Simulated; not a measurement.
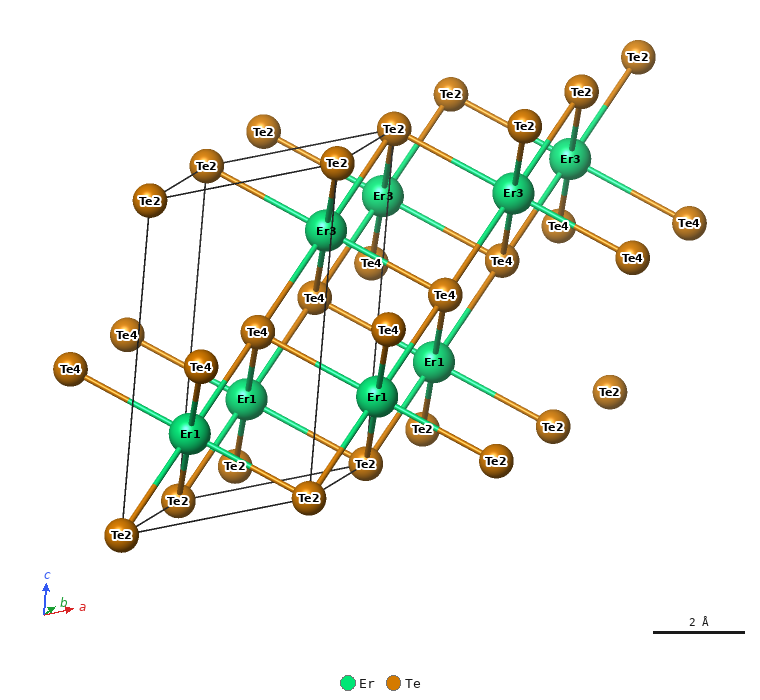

The structure as given in the input (ball-and-stick view of the reduced cell, repeated 2 × 2 × 1, seen slightly off an axis; bonded neighbours outside the cell are drawn too; atoms are numbered from 1 in the order of the input). Near neighbours in the crystal (not all of them lie inside the picture): Er has 6 Te at 3.03 Å; Te has 6 Er at 3.03 Å.

# ErTe: single-point calculation (part 1 of 2)

The run: single-point calculation of ErTe (Fm-3m, 4 atoms in the cell). Method and program: DFT LDA+U, spin-orbit coupling, plane waves, PAW, Ueff = 6 eV on Er atom 1 f; Ueff = 6 eV on Er atom 3 f.

The structure was built on a prototype by a generator; it need not be a known phase. The run did not end well. It belongs to a series of runs on one base structure; here: canted directions held. Figures and captions count atoms from 1; the log counts them from 0 in places.

Input
```yaml
crystal:
  lattice:
    - [0.0, 3.0315014, 3.0315014]
    - [3.0315014, 0.0, 3.0315014]
    - [6.0630028, 6.0630028, 0.0]
  atoms:
    - { symbol: Er, position: [0.5, 0.5, 0.25], spin: 3.0, spin_axis: [0.0, 0.0, 1.0] }
    - { symbol: Te, position: [0.0, 0.0, 0.0] }
    - { symbol: Er, position: [0.5, 0.5, 0.75], spin: 3.0, spin_axis: [0.5, 0.0, -0.866025] }
    - { symbol: Te, position: [0.0, 0.0, 0.5] }
basis:
  ecutwfc: 420
  ecutrho_ratio: 4
kpoints:
  mp_grid: { grid: [5, 5, 5] }
hamiltonian:
  xc: lda
  hubbard:
    sites:
      - { site: 0, l: f, u_eff: 6.0, starting_ns: [{ occupation_matrix: s0 }] }
      - { site: 2, l: f, u_eff: 6.0, starting_ns: [{ occupation_matrix: s2 }] }
    occupation_matrices:
      s0:
        spinor_matrix:
          - [[0.97, 0.0], [0.0, 0.0], [0.0, 0.0], [0.0, 0.0], [0.0, 0.0], [0.0, 0.0], [0.0, 0.0], [0.0, 0.0], [0.0, 0.0], [0.0, 0.0], [0.0, 0.0], [0.0, 0.0], [0.0, 0.0], [0.0, 0.0]]
          - [[0.0, 0.0], [0.97, 0.0], [0.0, 0.0], [0.0, 0.0], [0.0, 0.0], [0.0, 0.0], [0.0, 0.0], [0.0, 0.0], [0.0, 0.0], [0.0, 0.0], [0.0, 0.0], [0.0, 0.0], [0.0, 0.0], [0.0, 0.0]]
          - [[0.0, 0.0], [0.0, 0.0], [0.97, 0.0], [0.0, 0.0], [0.0, 0.0], [0.0, 0.0], [0.0, 0.0], [0.0, 0.0], [0.0, 0.0], [0.0, 0.0], [0.0, 0.0], [0.0, 0.0], [0.0, 0.0], [0.0, 0.0]]
          - [[0.0, 0.0], [0.0, 0.0], [0.0, 0.0], [0.97, 0.0], [0.0, 0.0], [0.0, 0.0], [0.0, 0.0], [0.0, 0.0], [0.0, 0.0], [0.0, 0.0], [0.0, 0.0], [0.0, 0.0], [0.0, 0.0], [0.0, 0.0]]
          - [[0.0, 0.0], [0.0, 0.0], [0.0, 0.0], [0.0, 0.0], [0.97, 0.0], [0.0, 0.0], [0.0, 0.0], [0.0, 0.0], [0.0, 0.0], [0.0, 0.0], [0.0, 0.0], [0.0, 0.0], [0.0, 0.0], [0.0, 0.0]]
          - [[0.0, 0.0], [0.0, 0.0], [0.0, 0.0], [0.0, 0.0], [0.0, 0.0], [0.97, 0.0], [0.0, 0.0], [0.0, 0.0], [0.0, 0.0], [0.0, 0.0], [0.0, 0.0], [0.0, 0.0], [0.0, 0.0], [0.0, 0.0]]
          - [[0.0, 0.0], [0.0, 0.0], [0.0, 0.0], [0.0, 0.0], [0.0, 0.0], [0.0, 0.0], [0.97, 0.0], [0.0, 0.0], [0.0, 0.0], [0.0, 0.0], [0.0, 0.0], [0.0, 0.0], [0.0, 0.0], [0.0, 0.0]]
          - [[0.0, 0.0], [0.0, 0.0], [0.0, 0.0], [0.0, 0.0], [0.0, 0.0], [0.0, 0.0], [0.0, 0.0], [0.26312, 0.0], [-0.37641, 0.0], [0.02625, 0.0], [0.09498, 0.0], [-0.0305, 0.0], [0.10392, 0.0], [-0.09345, 0.0]]
          - [[0.0, 0.0], [0.0, 0.0], [0.0, 0.0], [0.0, 0.0], [0.0, 0.0], [0.0, 0.0], [0.0, 0.0], [-0.37641, 0.0], [0.7656, 0.0], [0.02089, 0.0], [0.06011, 0.0], [0.02761, 0.0], [0.07555, 0.0], [-0.014, 0.0]]
          - [[0.0, 0.0], [0.0, 0.0], [0.0, 0.0], [0.0, 0.0], [0.0, 0.0], [0.0, 0.0], [0.0, 0.0], [0.02625, 0.0], [0.02089, 0.0], [0.73503, 0.0], [0.09637, 0.0], [0.19129, 0.0], [-0.20862, 0.0], [-0.27835, 0.0]]
          - [[0.0, 0.0], [0.0, 0.0], [0.0, 0.0], [0.0, 0.0], [0.0, 0.0], [0.0, 0.0], [0.0, 0.0], [0.09498, 0.0], [0.06011, 0.0], [0.09637, 0.0], [0.87307, 0.0], [-0.24152, 0.0], [0.0264, 0.0], [0.0417, 0.0]]
          - [[0.0, 0.0], [0.0, 0.0], [0.0, 0.0], [0.0, 0.0], [0.0, 0.0], [0.0, 0.0], [0.0, 0.0], [-0.0305, 0.0], [0.02761, 0.0], [0.19129, 0.0], [-0.24152, 0.0], [0.16296, 0.0], [-0.01545, 0.0], [-0.13607, 0.0]]
          - [[0.0, 0.0], [0.0, 0.0], [0.0, 0.0], [0.0, 0.0], [0.0, 0.0], [0.0, 0.0], [0.0, 0.0], [0.10392, 0.0], [0.07555, 0.0], [-0.20862, 0.0], [0.0264, 0.0], [-0.01545, 0.0], [0.72221, 0.0], [-0.33621, 0.0]]
          - [[0.0, 0.0], [0.0, 0.0], [0.0, 0.0], [0.0, 0.0], [0.0, 0.0], [0.0, 0.0], [0.0, 0.0], [-0.09345, 0.0], [-0.014, 0.0], [-0.27835, 0.0], [0.0417, 0.0], [-0.13607, 0.0], [-0.33621, 0.0], [0.41801, 0.0]]
      s2:
        spinor_matrix:
          - [[0.31048, 0.0], [-0.3512, 0.0], [0.02449, 0.0], [0.08862, 0.0], [-0.02846, 0.0], [0.09696, 0.0], [-0.08719, 0.0], [0.17672, 0.0], [0.0941, 0.0], [-0.00656, 0.0], [-0.02374, 0.0], [0.00763, 0.0], [-0.02598, 0.0], [0.02336, 0.0]]
          - [[-0.3512, 0.0], [0.77929, 0.0], [0.01949, 0.0], [0.05609, 0.0], [0.02576, 0.0], [0.07049, 0.0], [-0.01306, 0.0], [0.0941, 0.0], [0.0511, 0.0], [-0.00522, 0.0], [-0.01503, 0.0], [-0.0069, 0.0], [-0.01889, 0.0], [0.0035, 0.0]]
          - [[0.02449, 0.0], [0.01949, 0.0], [0.75077, 0.0], [0.08992, 0.0], [0.17848, 0.0], [-0.19465, 0.0], [-0.25971, 0.0], [-0.00656, 0.0], [-0.00522, 0.0], [0.05874, 0.0], [-0.02409, 0.0], [-0.04782, 0.0], [0.05216, 0.0], [0.06959, 0.0]]
          - [[0.08862, 0.0], [0.05609, 0.0], [0.08992, 0.0], [0.87956, 0.0], [-0.22534, 0.0], [0.02463, 0.0], [0.03891, 0.0], [-0.02374, 0.0], [-0.01503, 0.0], [-0.02409, 0.0], [0.02423, 0.0], [0.06038, 0.0], [-0.0066, 0.0], [-0.01042, 0.0]]
          - [[-0.02846, 0.0], [0.02576, 0.0], [0.17848, 0.0], [-0.22534, 0.0], [0.21702, 0.0], [-0.01442, 0.0], [-0.12696, 0.0], [0.00763, 0.0], [-0.0069, 0.0], [-0.04782, 0.0], [0.06038, 0.0], [0.20176, 0.0], [0.00386, 0.0], [0.03402, 0.0]]
          - [[0.09696, 0.0], [0.07049, 0.0], [-0.19465, 0.0], [0.02463, 0.0], [-0.01442, 0.0], [0.73881, 0.0], [-0.31368, 0.0], [-0.02598, 0.0], [-0.01889, 0.0], [0.05216, 0.0], [-0.0066, 0.0], [0.00386, 0.0], [0.06195, 0.0], [0.08405, 0.0]]
          - [[-0.08719, 0.0], [-0.01306, 0.0], [-0.25971, 0.0], [0.03891, 0.0], [-0.12696, 0.0], [-0.31368, 0.0], [0.45498, 0.0], [0.02336, 0.0], [0.0035, 0.0], [0.06959, 0.0], [-0.01042, 0.0], [0.03402, 0.0], [0.08405, 0.0], [0.138, 0.0]]
          - [[0.17672, 0.0], [0.0941, 0.0], [-0.00656, 0.0], [-0.02374, 0.0], [0.00763, 0.0], [-0.02598, 0.0], [0.02336, 0.0], [0.92265, 0.0], [-0.02521, 0.0], [0.00176, 0.0], [0.00636, 0.0], [-0.00204, 0.0], [0.00696, 0.0], [-0.00626, 0.0]]
          - [[0.0941, 0.0], [0.0511, 0.0], [-0.00522, 0.0], [-0.01503, 0.0], [-0.0069, 0.0], [-0.01889, 0.0], [0.0035, 0.0], [-0.02521, 0.0], [0.95631, 0.0], [0.0014, 0.0], [0.00403, 0.0], [0.00185, 0.0], [0.00506, 0.0], [-0.00094, 0.0]]
          - [[-0.00656, 0.0], [-0.00522, 0.0], [0.05874, 0.0], [-0.02409, 0.0], [-0.04782, 0.0], [0.05216, 0.0], [0.06959, 0.0], [0.00176, 0.0], [0.0014, 0.0], [0.95426, 0.0], [0.00646, 0.0], [0.01281, 0.0], [-0.01398, 0.0], [-0.01865, 0.0]]
          - [[-0.02374, 0.0], [-0.01503, 0.0], [-0.02409, 0.0], [0.02423, 0.0], [0.06038, 0.0], [-0.0066, 0.0], [-0.01042, 0.0], [0.00636, 0.0], [0.00403, 0.0], [0.00646, 0.0], [0.96351, 0.0], [-0.01618, 0.0], [0.00177, 0.0], [0.00279, 0.0]]
          - [[0.00763, 0.0], [-0.0069, 0.0], [-0.04782, 0.0], [0.06038, 0.0], [0.20176, 0.0], [0.00386, 0.0], [0.03402, 0.0], [-0.00204, 0.0], [0.00185, 0.0], [0.01281, 0.0], [-0.01618, 0.0], [0.91594, 0.0], [-0.00104, 0.0], [-0.00912, 0.0]]
          - [[-0.02598, 0.0], [-0.01889, 0.0], [0.05216, 0.0], [-0.0066, 0.0], [0.00386, 0.0], [0.06195, 0.0], [0.08405, 0.0], [0.00696, 0.0], [0.00506, 0.0], [-0.01398, 0.0], [0.00177, 0.0], [-0.00104, 0.0], [0.9534, 0.0], [-0.02252, 0.0]]
          - [[0.02336, 0.0], [0.0035, 0.0], [0.06959, 0.0], [-0.01042, 0.0], [0.03402, 0.0], [0.08405, 0.0], [0.138, 0.0], [-0.00626, 0.0], [-0.00094, 0.0], [-0.01865, 0.0], [0.00279, 0.0], [-0.00912, 0.0], [-0.02252, 0.0], [0.93302, 0.0]]
    ns_hold: { iters: 8 }
scf:
  occupations: { method: gaussian, width: 0.05 }
  lower_state_search: "off"
  max_iter: 150
output:
  forces: true
  stress: true
  eigenvalues: true
  populations: true
  hubbard: { sites: [{ site: 0, l: f }, { site: 2, l: f }] }
  write_density: true
  write_potential: true
  elf: true
  volumetric_format: npy
magnetization:
  noncollinear: true
  spin_orbit: true
  spin_locking: { lock_directions: true }
```

Machine: 4 threads of AMD EPYC (Zen 4), 16 GiB of memory available, shared host.

Command:
```bash
dft run input.yaml --threads 4 --pin off --max-ram 6144MiB --backend cpu --events-out ev --progress --plain --runs-dir out
```

What the program printed
```
Warning: output.stress: scf.convergence.dr2_threshold = 1e-7 eV (the SCF's general default) is looser than the 4e-10 eV advised for a printed stress (1e-10 eV for each atom of the cell: 4). What an SCF threshold leaves in a stress goes as its square root, and in the free energy as the threshold itself, and one threshold admits the most on a small cell: of the crystals measured, under no hybrid functional and no lock of the moments, on runs that ended without the residual-converged pass, on stresses that held no estimate of that error, the worst erred by over 100 MPa in a component at 1e-7 eV an atom and by under 5 at 1e-10. Set scf.convergence.dr2_threshold to 4e-10 eV or tighter. The threshold is an SCF's pass mark: one that does not reach it within its budget of iterations ends unconverged, or closes short of it on a stop that the run arms, and scf.convergence.dr2_threshold's page says what that costs each kind of run
Warning: output.stress: the lock of the moments that magnetization.spin_locking holds to the close lets an SCF meet its threshold on dr2 anywhere within the lock's freeze window, and the stress can move with the moments there: no threshold on dr2 bounds that. The window is the square root of the freeze energy over magnetization.spin_locking.lambda. Set magnetization.spin_locking.freeze_energy_tol to 1e-7 of magnetization.spin_locking.lambda or tighter (1e-7 eV at magnetization.spin_locking.lambda's default), and hold the SCF's own gates tight with it: the threshold on dr2 and, on a non-collinear run, whose gate on the magnetisation can be let go, scf.convergence.magnetization_residual_energy_tol, under 2e-7 eV over the cell's volume in cubic angstroms (a run under these bars is not thereby shown to hold its stress)
Er: projections on atomic orbitals take those of the free atom [Kr 4d10] 4f12 5s2 5p6 5d0 6s2, of charge +0.00 (hamiltonian.pseudopotentials.projection_atoms); the dataset's partial waves leave at most 2.3e-4 of an orbital's norm unspanned inside its sphere
Te: projections on atomic orbitals take those of the free atom [Kr] 4d10 5s2 5p4, of charge +0.00 (hamiltonian.pseudopotentials.projection_atoms); the dataset's partial waves leave at most 2.3e-7 of an orbital's norm unspanned inside its sphere
Engine: dft, x86_64-unknown-linux-gnu
Pseudopotentials: kind: paw_fr
Pseudopotential: Er, paw_fr, valence charge 22, recommended cutoff 420 eV (normal), Er.paw#standard-fr
Pseudopotential: Te, paw_fr, valence charge 16, recommended cutoff 420 eV (normal), Te.paw#standard-fr
Functional definition: SPW92
  exchange = slater_x
  correlation = pw_c
Crystal: 4 atoms, lattice volume = 111.438 Å³
Basis set: ecut = 420 eV, 2135 PW (Γ)
Bands: 92, of which v1, the nominal top of the filled ones, is band 76 counted from 1 (75 counted from 0)
Symmetry: 2 space group operations
Magnetic group: BNS 2.4 (UNI 4), of the structure as read, at distance tolerance 4.8e-5 Å
k-points: 63 of 125
Projection manifold: j_resolved (fully-relativistic pseudo-atomic orbitals)
Non-local potential: Er, projectors of the file, l = 0: 3, l = 1: 4, l = 2: 4, l = 3: 6
Non-local potential: Te, projectors of the file, l = 0: 2, l = 1: 4, l = 2: 4, l = 3: 4
PAW form: soft (Blöchl's): semilocal exchange-correlation on the pseudo side does not see the compensation charge
PAW frozen core: Er, regenerated for the run's functional, and the local potential with it (the file was generated under x = pbe(κ = 0.804, μ = 0.2195149727645171), c = pbe(β = 0.06672455060314922))
PAW frozen core: Te, regenerated for the run's functional, and the local potential with it (the file was generated under x = pbe(κ = 0.804, μ = 0.2195149727645171), c = pbe(β = 0.06672455060314922))
PAW one-centre angular grid: Er, 590 points (default); XC on 64 Gauss nodes
PAW one-centre angular grid: Te, 590 points (default); XC on 64 Gauss nodes
Initial density: superposition of atomic densities (chi_scale 0.1, normalization cell, long waves kept (reshape's long-wave potential 0.00 eV rms))
Starting moments: Σ|m| = 6 μB on 2 of 4 sites
Initial wavefunctions: pseudopotential atomic-orbital guess
Functional: x = slater, c = lda
```

Run time: the run behind this (4 atoms in its input) was stopped at its time limit after 2 min of wall time on 4 threads of AMD EPYC 9R14 (Zen 4). The machine was shared, so the time is rough. The program was a development build.
